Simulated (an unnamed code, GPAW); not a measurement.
# CN in line between two Na chains: relaxation, then transmission at several levels, part 2 of 3

How well does CN in line between two Na chains conduct once its atoms have relaxed, and how much do cheaper levels lose?

GPAW 26.7.0 and the unnamed code; unnamed-code plane waves; relaxation of the junction with the lead ends held; PAW set soft_1 (the session's first sound run).

So far. Step 2 (Relaxing the atoms): The relaxation lowered the energy of the cell by 0.304 eV.

## Step 3: Plane waves, PBE

A plane-wave run comes first: its basis does not favour the atoms, so it serves as the reference for the orbital bases.

This step: unnamed-code plane waves; Landauer transmission by layers, zero bias; PAW set soft_1 (unnamed code).

input.yaml

```yaml
crystal:
  lattice:
    - [9.0, 0.0, 0.0]
    - [0.0, 9.0, 0.0]
    - [0.0, 0.0, 48.3443]
  atoms:
    - { symbol: Na, position: [0.5, 0.5, 0.034130187] }
    - { symbol: Na, position: [0.5, 0.5, 0.102390561] }
    - { symbol: Na, position: [0.5, 0.5, 0.1706509351] }
    - { symbol: Na, position: [0.5, 0.5, 0.2389113091] }
    - { symbol: Na, position: [0.5, 0.5, 0.3071716831] }
    - { symbol: Na, position: [0.3367749277, 0.5497254847, 0.3708261405] }
    - { symbol: Na, position: [0.4813607775, 0.5056716624, 0.4381700949] }
    - { symbol: C, position: [0.5014329206, 0.4988866403, 0.4874065803] }
    - { symbol: "N", position: [0.5057115975, 0.4976494492, 0.5116352802] }
    - { symbol: Na, position: [0.5207427114, 0.4965549134, 0.5582334961] }
    - { symbol: Na, position: [0.6481768216, 0.4910140065, 0.6269821688] }
    - { symbol: Na, position: [0.5, 0.5, 0.6928283169] }
    - { symbol: Na, position: [0.5, 0.5, 0.7610886909] }
    - { symbol: Na, position: [0.5, 0.5, 0.8293490649] }
    - { symbol: Na, position: [0.5, 0.5, 0.897609439] }
    - { symbol: Na, position: [0.5, 0.5, 0.965869813] }
kpoints:
  mp_grid: { grid: [1, 1, 2] }
hamiltonian:
  xc: pbe
  pseudopotentials: { kind: paw, paw: { folder: soft_1 } }
scf:
  occupations: { method: fermi_dirac, width: 0.1 }
output:
  transmission:
    leads: [[0, 1]]
    e_range: [-2, 2]
    de: 0.025
    kmesh: [1, 1]
    reduced_basis: true
  write_potential: true
  write_density: true
  volumetric_format: npy
```

Started as:

```sh
$ dft run input.yaml --threads 4 --pin off --max-ram 8192MiB --backend cpu --events-out ev --progress --plain --runs-dir out
```

Numbers of over 12 decimals in the logs are rounded to 6 here.

The program printed:

```text
[...]
Crystal: 16 atoms, lattice volume = 3915.888 Å³
Basis set: ecut = 420 eV, 76525 PW (Γ)
Bands: 84, of which v1, the nominal top of the filled ones, is band 68 counted from 1 (67 counted from 0)
Symmetry: 1 space group operations
[...]
k-points: 2
[...]
SCF iter   1: F=—  HF=-21442.067031 eV  |F-HF|=—  |Δ(HF+E_count)|=         —  Δρ=2.69e-2  dr2=1.28e2  ethr=3.10e-3  ⟨swp⟩=20.0  Hψ=1068  notcnv=0  defer=1
[...]
SCF iter  13: F=-21437.223282 eV  HF=-21437.223282 eV  |F-HF|=6.50e-9  |Δ(HF+E_count)|=   2.36e-8  Δρ=5.49e-7  dr2=3.18e-8  ethr=7.41e-11  ⟨swp⟩=17.0  Hψ=1020  notcnv=0
SCF 1 converged in 13 iterations: F = -21437.223282 eV  dr2 = 3.18e-8
[...]
transmission: 61 of 366 steps passed
transmission: 122 of 366 steps passed
[...]
transmission: 366 of 366 steps passed
WARN: The output density's exchange-correlation potential varies sharply where the density is thin. Do not read a vacuum level from v_tot or v_xc, or from such a field of the output density. On a cell that repeats whose density bears no net charge and no dipole along the vacuum's axis use v_es (v_loc + v_h of the components); under efield.dipole_correction with no amplitude use v_es + v_field, which holds any externa [...]
SCF converged after 13 iterations
Free energy (F): -21437.223282 eV
[...]
Internal energy: -21436.949553 eV  (E = F + TS)
E sigma→0 (E₀):  -21437.086417 eV
Entropy (-TS):   -0.273729 eV (-17.108 meV/atom)
Fermi energy:    -2.314110 eV
[...]
--- Band table (eV) ---
  k-point 0: bands = [... 64 lower, -2.9107, -2.7417, -2.5534, -2.3210, -2.0633, -1.7417, -1.4158, -1.0720, ... 12 higher]
  k-point 1: bands = [... 64 lower, -2.9068, -2.7475, -2.5458, -2.3297, -2.0544, -1.7508, -1.4068, -1.0794, ... 12 higher]
--- Transmission ---
  basis      : 717 plane waves across, 61 finite elements along
  points     : 1, standing for a mesh of 1 x 1
  filling    : by the input's occupations and mesh, since the crystals that have channels conduct as metals do. If one of these is a semiconductor, that mesh has misplaced its level
  energies   : 161 from -2.000000 to 2.000000 eV about the Fermi level, 0.025000 eV apart; the leads are filled to 0.000000 eV, and channels, transmission and decay are at 0.000000 eV
  crystal 0  : Na1, at the sites [0, 1], period 3.3000 Å, over 33.00 Å; its Hamiltonian steps by up to 13.4 meV
    offset         : up to 0.0000 Å between an atom of the period and one for which it stands
    filled         : 9.7 meV over the level at which it is neutral
    channels       : 1.000000e0 a spin
    conductance    : 9.5655e13 S/m² at 300 K; may be off by some 0.0 % by where its bands' edges are placed, 0.0 % from the distance to neutral
  junction   : crystal 0 to crystal 0, -0.00 to 45.04 Å
    transmission   : 3.140819e-3 a spin
    error estimate : 2.706212e-7 a spin from the reduction of the transverse basis, at the most 5.907558e-5 at 1.975000 eV
    conductance    : 2.9912e11 S/m² at 300 K (2.9913e11 on every other energy)
    error estimate : 0.0 % from the energy spacing and 0.0 % from band edges of the leads and from resonances (wavevectors taken as independent; lower de), 0.0 % from the reduction of the transverse basis, 2.6 % from the steps of its leads' Hamiltonians or their offsets (lay more layers), 0.9 % from the distance to neutral
    resistance     : 3.3326e0 Ω µm² beyond half of each lead's own
```

Wall time 85 s (4 threads of Arm Neoverse V2, shared host); peak memory 3.7 GiB.

This step gave:

| Property | Result |
| --- | --- |
| free energy | -21437.2233 eV |
| lead level | 0 eV from the Fermi level |
| transmission at the Fermi level (one spin) | 0.003141 |
| open channels of the lead at the Fermi level (one spin) | 1 |
| step of the potential along the lead | 13.4 meV |
| offset of the lead | 0 Å |
| filling of the lead less its bulk value, in size | 9.7 meV |
| conductance | 0.003127 G₀ |

One spin. Transmission, zone mean against energy, zero at the Fermi level:

| energy (eV) | transmission, zone mean |
| --- | --- |
| -2.000 | 0 |
| -1.500 | 0 |
| -1.000 | 0 |
| -0.500 | 0.00218 |
| 0.000 | 0.00314 |
| 0.500 | 0.00190 |
| 1.000 | 0.00165 |
| 1.500 | 5.6e-4 |
| 2.000 | 0.0578 |

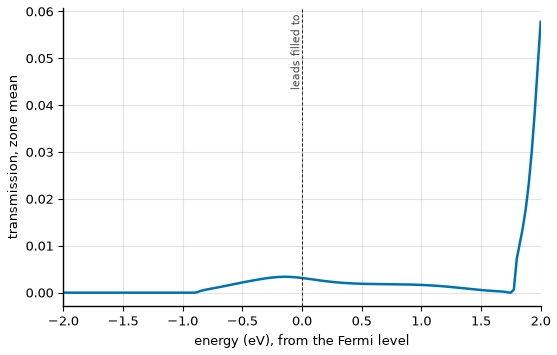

Transmission, zone mean, plotted against energy.

One spin. The open channels, zone mean by energy, zero at the Fermi level:

| energy (eV) | open channels, zone mean |
| --- | --- |
| -1.000 | 0 |
| -0.800 | 1 |
| -0.600 | 1 |
| -0.400 | 1 |
| -0.200 | 1 |
| 0.000 | 1 |
| 0.200 | 1 |
| 0.400 | 1 |
| 0.600 | 1 |
| 0.800 | 1 |
| 1.000 | 1 |
| 1.200 | 1 |
| 1.400 | 1 |
| 1.600 | 1 |
| 1.800 | 3 |
| 2.000 | 3 |

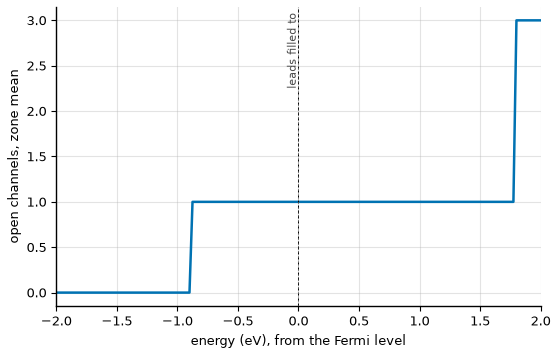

Open channels, zone mean, plotted against energy.

Crystal 0, spin -, k parallel (0, 0); distinct values, listed up to 1.5 1/Å. Table of Im kz of the slowest decaying states by energy, zero at the Fermi level:

| energy (eV) | decay 1 (Å⁻¹) | decay 2 (Å⁻¹) | decay 3 (Å⁻¹) | decay 4 (Å⁻¹) |
| --- | --- | --- | --- | --- |
| -2.000 | 0.530 | 1.02 | 1.08 | 1.16 |
| -1.500 | 0.394 | 0.947 | 1.02 | 1.10 |
| -1.000 | 0.170 | 0.871 | 0.958 | 1.04 |
| -0.500 | 0.789 | 0.889 | 0.977 | 1.13 |
| 0.000 | 0.697 | 0.814 | 0.907 | 1.07 |
| 0.500 | 0.592 | 0.732 | 0.831 | 1.00 |
| 1.000 | 0.462 | 0.638 | 0.748 | 0.935 |
| 1.500 | 0.279 | 0.527 | 0.655 | 0.862 |
| 2.000 | 0.384 | 0.545 | 0.782 | 0.860 |

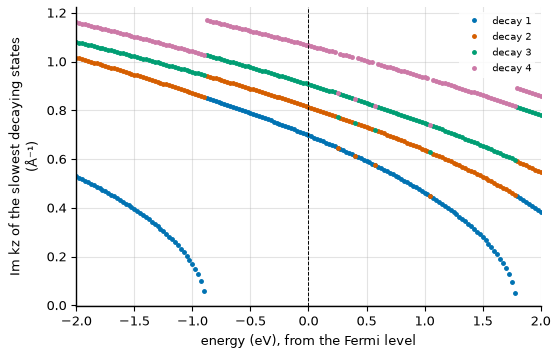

Im kz of the slowest decaying states against energy.

Crystal 0, spin -, k parallel (0, 0). Table of Re kz of states that move upwards by energy, zero at the Fermi level:

| energy (eV) | channel 1 (Å⁻¹) | channel 2 (Å⁻¹) | channel 3 (Å⁻¹) |
| --- | --- | --- | --- |
| -1.000 | - | - | - |
| -0.800 | 0.149 | - | - |
| -0.600 | 0.271 | - | - |
| -0.400 | 0.354 | - | - |
| -0.200 | 0.421 | - | - |
| 0.000 | 0.479 | - | - |
| 0.200 | 0.531 | - | - |
| 0.400 | 0.578 | - | - |
| 0.600 | 0.623 | - | - |
| 0.800 | 0.665 | - | - |
| 1.000 | 0.704 | - | - |
| 1.200 | 0.742 | - | - |
| 1.400 | 0.779 | - | - |
| 1.600 | 0.816 | - | - |
| 1.800 | 0.0640 | 0.0640 | 0.852 |
| 2.000 | 0.242 | 0.242 | 0.892 |

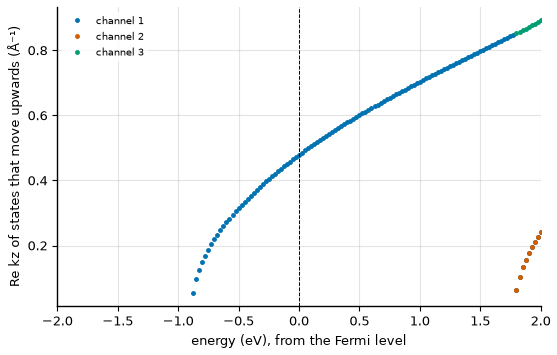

Re kz of states that move upwards against energy.

The electrostatic potential energy of an electron (with the applied field's), less the Fermi level, planar mean oscillates, so the rows of the table below give means over windows of 3.28 Å about each position, cut where the curve ends. Its first 14 maxima inside the range that stand out by 2 % of the span (Å: eV): 3.3: 2.90, 6.6: 2.91, 9.8: 2.90, 13.1: 2.89, 16.4: 2.75, 19.4: 2.74, 22.7: 3.02, 24.2: 2.90, 25.5: 3.04, 28.8: 2.80, 31.8: 2.80, 35.2: 2.90, 38.5: 2.90, 41.8: 2.91. Its first 14 minima: 1.6: 1.38, 4.9: 1.40, 8.2: 1.38, 11.5: 1.42, 14.9: 1.31, 17.9: 1.38, 21.2: 1.11, 23.6: 2.32, 24.8: 2.48, 27.0: 1.13, 30.3: 1.41, 33.4: 1.33, 36.9: 1.42, 40.1: 1.38.

The electrostatic potential energy of an electron (with the applied field's), less the Fermi level, planar mean by z; means over each step:

| z (Å) | electrostatic potential energy of an electron (with the applied field's), less the Fermi level, planar mean (eV) |
| --- | --- |
| 1.64 | 2.40 |
| 4.92 | 2.41 |
| 8.20 | 2.39 |
| 11.48 | 2.41 |
| 14.76 | 2.31 |
| 18.04 | 2.33 |
| 21.32 | 2.24 |
| 24.60 | 2.70 |
| 27.88 | 2.24 |
| 31.16 | 2.35 |
| 34.44 | 2.37 |
| 37.72 | 2.41 |
| 41.00 | 2.40 |
| 44.28 | 2.41 |
| 47.56 | 2.22 |

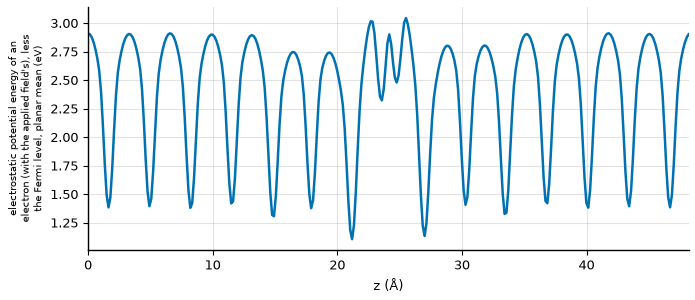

Electrostatic potential energy of an electron (with the applied field's), less the Fermi level, planar mean against z.

The valence density, planar mean oscillates, so the rows of the table below give means over windows of 3.28 Å about each position, cut where the curve ends. Its first 14 maxima inside the range that stand out by 2 % of the span (Å: e/Å³): 1.6: 0.147, 4.9: 0.147, 8.2: 0.146, 11.5: 0.144, 14.9: 0.143, 17.9: 0.148, 21.2: 0.146, 24.6: 0.0586, 27.0: 0.145, 30.3: 0.148, 33.4: 0.143, 36.9: 0.144, 40.1: 0.146, 43.4: 0.147. Its minima: 3.1: 0.00431, 6.7: 0.00437, 9.7: 0.00428, 13.4: 0.00445, 16.1: 0.00435, 20.0: 0.00398, 22.1: 0.00504, 26.1: 0.00494, 28.2: 0.00394, 32.1: 0.00418, 34.9: 0.00445, 38.6: 0.00427, 41.6: 0.00438, 45.2: 0.00431.

Table of valence density, planar mean by z; means over each step:

| z (Å) | valence density, planar mean (e/Å³) |
| --- | --- |
| 1.64 | 0.0338 |
| 4.92 | 0.0339 |
| 8.20 | 0.0338 |
| 11.48 | 0.0339 |
| 14.76 | 0.0338 |
| 18.04 | 0.0344 |
| 21.32 | 0.0347 |
| 24.60 | 0.0346 |
| 27.88 | 0.0330 |
| 31.16 | 0.0343 |
| 34.44 | 0.0338 |
| 37.72 | 0.0338 |
| 41.00 | 0.0338 |
| 44.28 | 0.0338 |
| 47.56 | 0.0466 |

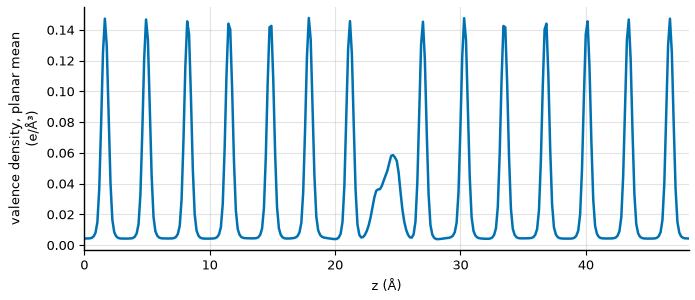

Valence density, planar mean against z.

T at the Fermi level is 0.00314 of 1 open channels a spin.

## Step 4: GPAW, dzp

The script solves lead and junction separately, takes H and S in the orbital basis, and joins semi-infinite leads through their self-energies; the dzp basis is the working standard.

This step: GPAW LCAO, PAW setups; Landauer transmission from Green's functions with principal layers (ASE), zero bias (GPAW 26.7.0).

run.py

```python
import json
import numpy as np
from ase import Atoms
from ase.transport.calculators import TransportCalculator
from gpaw import GPAW, FermiDirac
from gpaw.lcao.tools import get_lcao_hamiltonian
from scipy.linalg import eigh

# The junction with lead layers at both ends, along the third cell vector
device = Atoms(
    ['Na', 'Na', 'Na', 'Na', 'Na', 'Na', 'Na', 'C', 'N', 'Na', 'Na', 'Na', 'Na', 'Na', 'Na', 'Na'],
    positions=[
        [4.50000, 4.50000, 1.65000],
        [4.50000, 4.50000, 4.95000],
        [4.50000, 4.50000, 8.25000],
        [4.50000, 4.50000, 11.55000],
        [4.50000, 4.50000, 14.85000],
        [3.03097, 4.94753, 17.92733],
        [4.33225, 4.55104, 21.18303],
        [4.51290, 4.48998, 23.56333],
        [4.55140, 4.47885, 24.73465],
        [4.68668, 4.46899, 26.98741],
        [5.83359, 4.41913, 30.31101],
        [4.50000, 4.50000, 33.49430],
        [4.50000, 4.50000, 36.79430],
        [4.50000, 4.50000, 40.09430],
        [4.50000, 4.50000, 43.39430],
        [4.50000, 4.50000, 46.69430]],
    cell=[[9.0, 0.0, 0.0], [0.0, 9.0, 0.0], [0.0, 0.0, 48.3443]],
    pbc=True)

# One principal layer of the lead: the first 4 atoms of the device
lead = Atoms(
    ['Na', 'Na', 'Na', 'Na'],
    positions=[
        [4.50000, 4.50000, 1.65000],
        [4.50000, 4.50000, 4.95000],
        [4.50000, 4.50000, 8.25000],
        [4.50000, 4.50000, 11.55000]],
    cell=[[9.0, 0.0, 0.0], [0.0, 9.0, 0.0], [0.0, 0.0, 13.2]],
    pbc=True)

settings = dict(mode='lcao', basis='dzp', xc='PBE', h=0.18,
                occupations=FermiDirac(0.1), maxiter=250,
                mixer=dict(beta=0.1, nmaxold=8, weight=100.0),
                convergence=dict(density=0.0001))
energies = np.arange(-2, 2 + 1e-9, 0.025)
eta = 0.0001
n1, n2 = 1, 1
# k and -k transmit alike, so half of the mesh across the current serves
mesh = [(i, j) for i in range(n1) for j in range(n2) if (i, j) <= (-i % n1, -j % n2)]
weights = np.array([1 if (i, j) == (-i % n1, -j % n2) else 2 for i, j in mesh]) / (n1 * n2)

# [... helper functions left out ...]
fermi_lead = ground_state(lead, (1, 1, 9), 'lead.txt')
fermi_device = ground_state(device, (1, 1, 2), 'device.txt')
# [... loop over the mesh left out, but for ...]
        # Shift the lead onto the potential of the device's first layer
        shift = ((H[:, 0, 0] - H0[:, 0, 0]) / S0[0, 0]).real.mean()
# [...]
kT = 8.617333e-5 * 300
bias = [0.1, 0.2, 0.5, 1.0, 1.5, 2.0]
# [... integrals and printing left out ...]
```

Started as:

```sh
$ OMP_NUM_THREADS=1 OPENBLAS_NUM_THREADS=1 python run.py
```

The program printed:

```text
basis functions: device 264, principal layer 68
Fermi level: lead -2.4843 eV, device -2.4394 eV; lead shifted by -0.0007 eV
largest coupling past the next layer 4.16e-12 eV, largest misfit of the first layer 0.084 eV
  E-E_F (eV)   T (one spin)  channels
    -2.000    1.7035e-11    0.0000
    -1.975    1.6997e-11    0.0000
    -1.950    1.6959e-11    0.0000
    -1.925    1.6919e-11    0.0000
    -1.900    1.6879e-11    0.0000
    -1.875    1.6838e-11    0.0000
    -1.850    1.6795e-11    0.0000
    -1.825    1.6752e-11    0.0000
    -1.800    1.6707e-11    0.0000
    -1.775    1.6661e-11    0.0000
    -1.750    1.6614e-11    0.0000
    -1.725    1.6565e-11    0.0000
    -1.700    1.6514e-11    0.0000
    -1.675    1.6462e-11    0.0000
    -1.650    1.6408e-11    0.0000
    -1.625    1.6351e-11    0.0000
[...]
1.825    1.5120e-02    3.0000
     1.850    1.9213e-02    3.0000
     1.875    2.4358e-02    3.0000
     1.900    3.0851e-02    3.0000
     1.925    3.8977e-02    3.0000
     1.950    4.8983e-02    3.0000
     1.975    6.0975e-02    3.0000
     2.000    7.4740e-02    3.0000
conductance at 300 K: 0.0038944 G0 a cell; thermopower 7.736 uV/K
current from the zero-bias T(E) at 0.1 V: 0.03012 uA
current from the zero-bias T(E) at 0.2 V: 0.059918 uA
current from the zero-bias T(E) at 0.5 V: 0.14459 uA
current from the zero-bias T(E) at 1.0 V: 0.26378 uA
current from the zero-bias T(E) at 1.5 V: 0.37456 uA
current from the zero-bias T(E) at 2.0 V: 0.51063 uA
```

Numbers from this step:

```
conductance                                    : 0.003894 G₀
thermopower                                    : 7.736 μV/K
largest coupling past the next principal layer : 4.16e-12 eV
largest misfit of the first principal layer    : 0.08418 eV
shift that aligns the lead                     : -7.37e-4 eV
basis functions of the junction                : 264
basis functions of a principal layer           : 68
transmission at the Fermi level (one spin)     : 0.003914
```

One spin. Transmission, zone mean against energy, zero at the Fermi level:

| energy (eV) | transmission, zone mean |
| --- | --- |
| -2.000 | 1.7e-11 |
| -1.800 | 1.7e-11 |
| -1.600 | 1.6e-11 |
| -1.400 | 1.6e-11 |
| -1.200 | 1.4e-11 |
| -1.000 | 7.7e-12 |
| -0.825 | 0.0614 |
| -0.800 | 0.0113 |
| -0.600 | 0.00290 |
| -0.400 | 0.00358 |
| -0.200 | 0.00423 |
| 0.000 | 0.00391 |
| 0.200 | 0.00295 |
| 0.400 | 0.00240 |
| 0.600 | 0.00230 |
| 0.800 | 0.00245 |
| 1.000 | 0.00272 |
| 1.200 | 0.00301 |
| 1.400 | 0.00320 |
| 1.600 | 0.00241 |
| 1.800 | 0.0117 |
| 2.000 | 0.0747 |

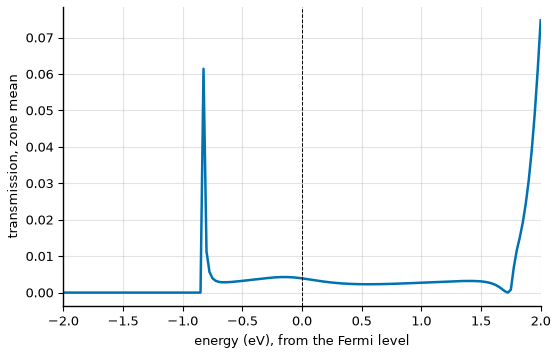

Transmission, zone mean, plotted against energy.

Crossings of the lead's bands, unfolded to its shortest repeat. Open channels, zone mean against energy, zero at the Fermi level:

| energy (eV) | open channels, zone mean |
| --- | --- |
| -1.0000 | 0 |
| -0.7500 | 1 |
| -0.5000 | 1 |
| -0.2500 | 1 |
| 0.0000 | 1 |
| 0.2500 | 1 |
| 0.5000 | 1 |
| 0.7500 | 1 |
| 1.0000 | 1 |
| 1.2500 | 1 |
| 1.5000 | 1 |
| 1.7500 | 1 |
| 2.0000 | 3 |

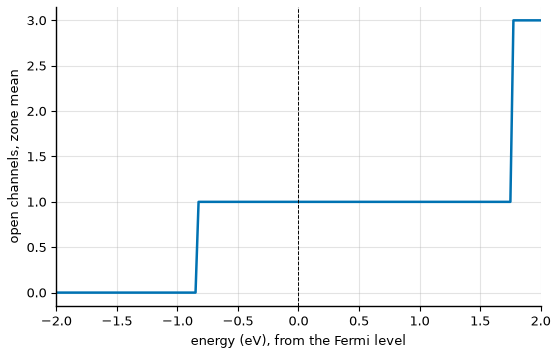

Open channels, zone mean against energy.

Not self-consistent under bias; the bias window is split evenly. The current through one cell, from the zero-bias transmission by bias:

| bias (V) | current through one cell, from the zero-bias transmission (μA) |
| --- | --- |
| 0.100 | 0.0301 |
| 0.200 | 0.0599 |
| 0.500 | 0.145 |
| 1.000 | 0.264 |
| 1.500 | 0.375 |
| 2.000 | 0.511 |

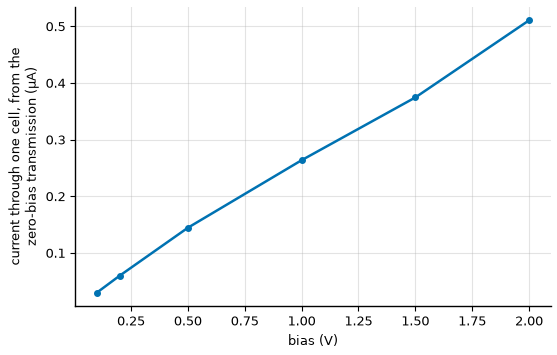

Current through one cell, from the zero-bias transmission against bias.

Table of transmission of the three most open eigenchannels by energy, zero at the Fermi level:

| energy (eV) | channel 1 | channel 2 | channel 3 |
| --- | --- | --- | --- |
| -1.000 | 7.7e-12 | 0 | 0 |
| -0.800 | 0.0113 | 8.6e-11 | 0 |
| -0.600 | 0.00290 | 4.5e-12 | 0 |
| -0.400 | 0.00358 | 8.5e-12 | 0 |
| -0.200 | 0.00423 | 9.5e-12 | 0 |
| 0.000 | 0.00391 | 9.5e-12 | 0 |
| 0.200 | 0.00295 | 9.1e-12 | 0 |
| 0.400 | 0.00240 | 8.5e-12 | 0 |
| 0.600 | 0.00230 | 7.8e-12 | 0 |
| 0.800 | 0.00245 | 7.0e-12 | 0 |
| 1.000 | 0.00272 | 6.2e-12 | 0 |
| 1.200 | 0.00301 | 5.3e-12 | 0 |
| 1.400 | 0.00320 | 4.3e-12 | 0 |
| 1.600 | 0.00241 | 3.2e-12 | 0 |
| 1.800 | 0.00657 | 0.00490 | 1.8e-4 |
| 2.000 | 0.0478 | 0.0267 | 2.1e-4 |

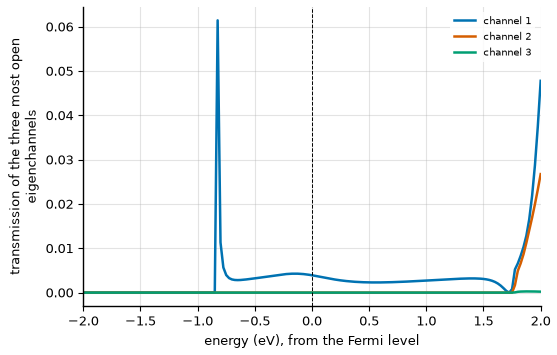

Transmission of the three most open eigenchannels against energy.

At the Fermi level T is 0.00391 against 0.00314 in plane waves. Couplings past the next layer reach 4.2e-12 eV, small enough to drop; the matrix elements of the cell's first layer differ from the bulk lead's by up to 0.084 eV. That layer keeps its own values in the calculation, and only beyond it is the lead taken as perfect. The Fermi levels of lead and junction count from different zeros of potential, one for each periodic cell; with both set to zero, the small remaining shift is what aligns them. By hand: G = 0.003894 × 77.48 μS = 0.302 μS, a resistance of 3314 kΩ; at 0.1 V a linear junction would pass 0.0302 μA, and the integral over the bias window gives 0.0301 μA. Mott's formula, S = -(π²/3)(k_B²T/e) d ln T/dE, has the prefactor 7.33 μV/K·eV at 300 K; T = 0.004019 at -0.025 eV and 0.003798 at 0.025 eV give a slope of -1.13 per eV and S = 8.28 μV/K, beside 7.74 μV/K from the thermal integral, which interpolates the same grid.

(Part 2 of 3 ends here.)

[Logs are printed without paths, hosts, clocks, repeated set-up lines and the standing remarks that a program may print on its own settings, such as how far it seeks lower states.]

[Hosts, paths, dates, database ids (printed as entryN), source tags and the programs' standing remarks are cut or masked in the printed files.]
